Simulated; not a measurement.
# Run report: Nb2VSe4, single-point calculation

- system: Nb2VSe4 (7 atoms in the cell)
- method: DFT, PBE, dispersion d4, paw_fr, spin-orbit coupling

The structure was made by a generator, so it may or may not be a known phase. The run did not end well. Figures and captions count atoms from 1; the log counts them from 0 in places.

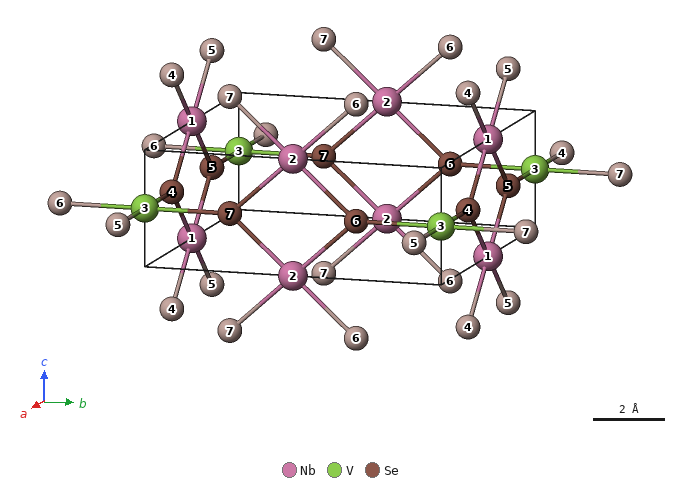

The input geometry (ball-and-stick view of the cell of the calculation, seen slightly off an axis; neighbours outside the cell are drawn fainter; atoms are numbered from 1 in the order of the input). An atom can appear more than once, as a periodic image.

### Input file
```yaml
crystal:
  lattice:
    - [8.8301656475, 0.0, 0.0]
    - [0.0, 8.8301656475, 0.0]
    - [0.0, 0.0, 3.3885869443]
  atoms:
    - { symbol: Nb, position: [0.5, 0.0, 0.0], spin: 0.65, spin_axis: [0, 0, -1] }
    - { symbol: Nb, position: [0.0, 0.5, 0.0], spin: 0.65, spin_axis: [0, 0, -1] }
    - { symbol: V, position: [0.0, 0.0, 0.5], spin: 2.68, spin_axis: [0, 0, 1] }
    - { symbol: Se, position: [0.7132877507, 0.0, 0.5] }
    - { symbol: Se, position: [0.2867122493, 0.0, 0.5] }
    - { symbol: Se, position: [0.0, 0.7132877507, 0.5] }
    - { symbol: Se, position: [0.0, 0.2867122493, 0.5] }
basis:
  ecutwfc: 420
kpoints:
  mp_grid: { grid: [4, 4, 12] }
hamiltonian:
  xc: pbe
  pseudopotentials: { kind: paw_fr }
  dispersion: d4
scf:
  occupations: { method: gaussian, width: 0.1 }
output:
  forces: true
  eigenvalues: true
  stress: true
magnetization:
  noncollinear: true
  spin_orbit: true
```

Machine: 1 thread of Intel Xeon (Granite Rapids), 192 GiB of memory available, shared host.

Command:
```bash
dft run input.yaml --threads 1 --pin off --max-ram 2560MiB --backend cpu --events-out ev --progress --plain --runs-dir out
```

### Log
```
Warning: output.stress: scf.convergence.dr2_threshold = 1e-7 eV (the SCF's general default) is looser than the 7e-10 eV advised for a printed stress (1e-10 eV for each atom of the cell: 7). What an SCF threshold leaves in a stress goes as its square root, and in the free energy as the threshold itself, and one threshold admits the most on a small cell: of the crystals measured, under no hybrid functional and no lock of the moments, on runs that ended without the residual-converged pass, on stresses that held no estimate of that error, the worst erred by over 100 MPa in a component at 1e-7 eV an atom and by under 5 at 1e-10. Set scf.convergence.dr2_threshold to 7e-10 eV or tighter. The threshold is an SCF's pass mark: one that does not reach it within its budget of iterations ends unconverged, or closes short of it on a stop that the run arms, and scf.convergence.dr2_threshold's page says what that costs each kind of run
Engine: dft, x86_64-unknown-linux-gnu
Pseudopotentials: kind: paw_fr
Pseudopotential: Nb, paw_fr, valence charge 13, recommended cutoff 420 eV (normal), Nb.paw#standard-fr
Pseudopotential: V, paw_fr, valence charge 13, recommended cutoff 420 eV (normal), V.paw#standard-fr
Pseudopotential: Se, paw_fr, valence charge 16, recommended cutoff 420 eV (normal), Se.paw#standard-fr
Functional definition: PBE
  parameter kappa = 0.804
  parameter beta = 0.06672455060314922
  exchange = pbe_x(kappa = kappa, mu = beta*pi^2/3)
  correlation = pbe_c(beta = beta)
Crystal: 7 atoms, lattice volume = 264.214 Å³
Basis set: ecut = 420 eV, 5155 PW (Γ), exchange–correlation on 120×120×48 points (8 copies of the dense FFT grid, shifted against one another)
Bands: 124, of which v1, the nominal top of the filled ones, is band 103 counted from 1 (102 counted from 0)
Symmetry: 8 space group operations + 8 with time reversal
Magnetic group: BNS 123.345 (UNI 1005), of the structure as read, at distance tolerance 6.4e-5 Å
k-points: 42 of 192
Projection manifold: j_resolved (fully-relativistic pseudo-atomic orbitals)
Non-local potential: Nb, projectors of the file, l = 0: 3, l = 1: 4, l = 2: 4, l = 3: 2
Non-local potential: V, projectors of the file, l = 0: 3, l = 1: 4, l = 2: 6, l = 3: 2
Non-local potential: Se, projectors of the file, l = 0: 2, l = 1: 4, l = 2: 6, l = 3: 2
PAW form: soft (Blöchl's): semilocal exchange-correlation on the pseudo side does not see the compensation charge
PAW one-centre angular grid: Nb, 590 points (default); XC on 64 Gauss nodes
PAW one-centre angular grid: V, 590 points (default); XC on 64 Gauss nodes
PAW one-centre angular grid: Se, 590 points (default); XC on 96 Gauss nodes
Initial density: superposition of atomic densities (chi_scale 0.1, normalization cell, long waves kept (reshape's long-wave potential 0.10 eV rms))
Starting moments: Σ|m| = 3.98 μB on 3 of 7 sites
Initial wavefunctions: pseudopotential atomic-orbital guess
Functional: x = pbe(κ = 0.804, μ = 0.2195149727645171), c = pbe(β = 0.06672455060314922)
SCF iter   1: F=—  HF=-33905.127198 eV  |F-HF|=—  |Δ(HF+E_count)|=         —  Δρ=1.79e-1  dr2=1.71e2  dr2_m=1.28e0  ethr=3.10e-3  |M|=1.12e0 ∫|m|=2.06e0 μB  |m|>n=0.0e0 m-floor=0.0e0 τ_xc=1.8e-15 mc-row=0.0e0  β_m=0.30  ⟨swp⟩=7.6  Hψ=23309  notcnv=0
preconditioner: auto → none  [metal: Δε(μ)=0.002 eV  Ē_g=5.956 eV  σ=0.100 eV  W_gap=0.01  n_scr=54 (ndim 8)  ℏωp=14.3 eV  f_vac=0.317  D(μ)=7.23/eV (n_scr^D=46)  sad-step TF]
SCF iter   2: F=—  HF=-33906.810179 eV  |F-HF|=—  |Δ(HF+E_count)|=    1.68e0  Δρ=1.40e-1  dr2=1.29e2  dr2_m=4.24e0  ethr=3.10e-3  |M|=1.11e0 ∫|m|=1.41e0 μB  |m|>n=0.0e0 m-floor=0.0e0 τ_xc=8.1e-4 mc-row=0.0e0  β_m=0.30  ⟨swp⟩=3.3  Hψ=10978  notcnv=0  defer=530
SCF iter   3: F=—  HF=-33898.907783 eV  |F-HF|=—  |Δ(HF+E_count)|=    7.90e0  Δρ=4.56e-2  dr2=2.72e1  dr2_m=1.63e-1  ethr=3.10e-3  |M|=1.16e0 ∫|m|=2.64e0 μB  |m|>n=0.0e0 m-floor=0.0e0 τ_xc=1.0e-3 mc-row=0.0e0  β_m=0.30  ⟨swp⟩=3.1  Hψ=11529  notcnv=0  defer=418
SCF iter   4: F=—  HF=-33897.733264 eV  |F-HF|=—  |Δ(HF+E_count)|=    1.17e0  Δρ=7.25e-2  dr2=3.17e1  dr2_m=6.73e-1  ethr=3.10e-3  |M|=9.87e-2 ∫|m|=2.15e0 μB  |m|>n=0.0e0 m-floor=0.0e0 τ_xc=8.1e-4 mc-row=0.0e0  β_m=0.30  ⟨swp⟩=2.9  Hψ=8108  notcnv=0  defer=390
SCF iter   5: F=—  HF=-33899.256616 eV  |F-HF|=—  |Δ(HF+E_count)|=    1.52e0  Δρ=1.21e-1  dr2=9.41e1  dr2_m=1.47e-1  ethr=3.10e-3  |M|=1.36e0 ∫|m|=2.13e0 μB  |m|>n=0.0e0 m-floor=0.0e0 τ_xc=2.0e-3 mc-row=0.0e0  β_m=0.30  ⟨swp⟩=3.6  Hψ=14554  notcnv=0  defer=360
SCF iter   6: F=—  HF=-33897.245752 eV  |F-HF|=—  |Δ(HF+E_count)|=    2.01e0  Δρ=5.87e-2  dr2=2.37e1  dr2_m=2.35e-1  ethr=3.10e-3  |M|=3.83e-1 ∫|m|=2.17e0 μB  |m|>n=0.0e0 m-floor=0.0e0 τ_xc=1.8e-3 mc-row=0.0e0  β_m=0.30  ⟨swp⟩=3.0  Hψ=11008  notcnv=0  defer=463
SCF iter   7: F=—  HF=-33896.702704 eV  |F-HF|=—  |Δ(HF+E_count)|=   5.43e-1  Δρ=2.36e-2  dr2=2.58e-1  dr2_m=3.37e-1  ethr=3.10e-3  |M|=1.16e0 ∫|m|=3.30e0 μB  |m|>n=0.0e0 m-floor=0.0e0 τ_xc=2.9e-3 mc-row=0.0e0  β_m=1.00  ⟨swp⟩=2.6  Hψ=6493  notcnv=0  defer=382
SCF iter   8: F=—  HF=-33897.005795 eV  |F-HF|=—  |Δ(HF+E_count)|=   3.03e-1  Δρ=1.86e-2  dr2=8.07e-2  dr2_m=2.09e-1  ethr=2.51e-4  |M|=7.92e-1 ∫|m|=4.60e0 μB  |m|>n=0.0e0 m-floor=0.0e0 τ_xc=4.0e-3 mc-row=0.0e0  β_m=1.00  ⟨swp⟩=3.0  Hψ=10649  notcnv=0  defer=385
SCF iter   9: F=—  HF=-33897.293493 eV  |F-HF|=—  |Δ(HF+E_count)|=   2.88e-1  Δρ=1.19e-2  dr2=1.32e-1  dr2_m=8.64e-2  ethr=7.84e-5  |M|=7.00e-1 ∫|m|=5.39e0 μB  |m|>n=0.0e0 m-floor=0.0e0 τ_xc=6.5e-3 mc-row=0.0e0  β_m=1.00  ⟨swp⟩=2.5  Hψ=10937  notcnv=0  defer=424
SCF iter  10: F=—  HF=-33897.372735 eV  |F-HF|=—  |Δ(HF+E_count)|=   7.92e-2  Δρ=4.88e-3  dr2=3.40e-2  dr2_m=4.58e-3  ethr=7.84e-5  |M|=7.56e-1 ∫|m|=5.55e0 μB  |m|>n=0.0e0 m-floor=0.0e0 τ_xc=8.7e-3 mc-row=0.0e0  β_m=1.00  ⟨swp⟩=2.7  Hψ=10117  notcnv=0  defer=432
SCF iter  11: F=—  HF=-33897.439505 eV  |F-HF|=—  |Δ(HF+E_count)|=   6.68e-2  Δρ=3.18e-3  dr2=2.84e-2  dr2_m=9.77e-4  ethr=3.30e-5  |M|=8.00e-1 ∫|m|=5.58e0 μB  |m|>n=0.0e0 m-floor=0.0e0 τ_xc=1.2e-2 mc-row=0.0e0  β_m=0.30  ⟨swp⟩=2.3  Hψ=10034  notcnv=0  defer=439
Mixer restart at iter 11: flushing history
spin-set hold released at iteration 11 (site moments contracting): the magnetisation degrees of freedom join the quasi-Newton model from the next iteration; the mixer history was flushed
SCF iter  12: F=—  HF=-33897.482434 eV  |F-HF|=—  |Δ(HF+E_count)|=   4.29e-2  Δρ=6.15e-3  dr2=2.90e-1  dr2_m=1.88e-2  ethr=2.75e-5  |M|=8.92e-1 ∫|m|=5.74e0 μB  |m|>n=0.0e0 m-floor=0.0e0 τ_xc=1.4e-2 mc-row=0.0e0  β_m=0.26  ⟨swp⟩=2.5  Hψ=9833  notcnv=0  defer=444  recentre
SCF iter  13: F=—  HF=-33897.475245 eV  |F-HF|=—  |Δ(HF+E_count)|=   7.19e-3  Δρ=5.14e-3  dr2=1.68e-1  dr2_m=4.47e-3  ethr=2.75e-5  |M|=7.30e-1 ∫|m|=5.55e0 μB  |m|>n=0.0e0 m-floor=0.0e0 τ_xc=1.5e-2 mc-row=0.0e0  β_m=0.13  ⟨swp⟩=2.5  Hψ=9497  notcnv=0  defer=445
SCF iter  14: F=—  HF=-33897.486141 eV  |F-HF|=—  |Δ(HF+E_count)|=   1.09e-2  Δρ=2.16e-3  dr2=1.21e-2  dr2_m=2.91e-3  ethr=2.75e-5  |M|=8.47e-1 ∫|m|=5.68e0 μB  |m|>n=0.0e0 m-floor=0.0e0 τ_xc=1.7e-2 mc-row=0.0e0  β_m=0.21  ⟨swp⟩=2.1  Hψ=8323  notcnv=0  defer=439
```

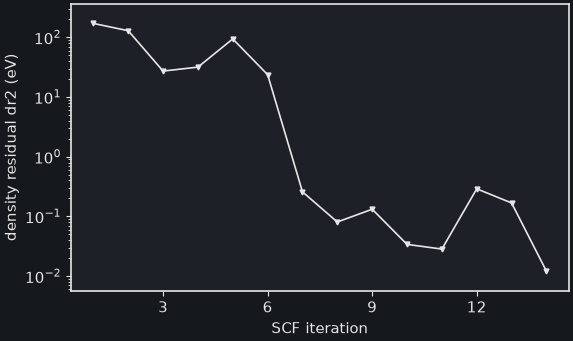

Convergence of the self-consistent field: density residual dr2 against the SCF iteration. The run ended after 14 iterations.

### Outcome

| quantity | value |
| --- | --- |
| outcome | stopped at the time limit |
| space group (tolerance 0.01 Å) | P4/mmm (123) |
| wall time | 6.3 min |
| peak memory | 2.3 GiB |

Settings chosen away from the usual ones: hamiltonian.pseudopotentials set to {"kind": "paw_fr"}; magnetization set to {"noncollinear": true, "spin_orbit": true} (from {"spin_polarized": true}); hamiltonian.dispersion set to d4. The run was cut off by its time limit, so the output is incomplete. Warnings of the run: the SCF threshold is looser than advised for the printed stress.
